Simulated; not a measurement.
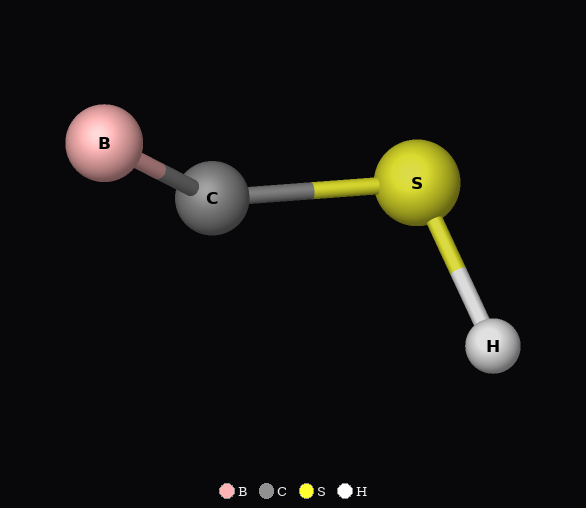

Computed geometry: PBE-D4/def2-SVP optimisation. No frequency run is at hand to confirm it as a minimum. Method: RKS PBE-D4/def2-SVP.

### Give the dipole moment at this level.

2.92 D.

Run time: the run behind this (4 atoms in its input) took 5.5 s of wall time on 2 threads of Arm Neoverse V2. The host was shared, and the program was a development build.
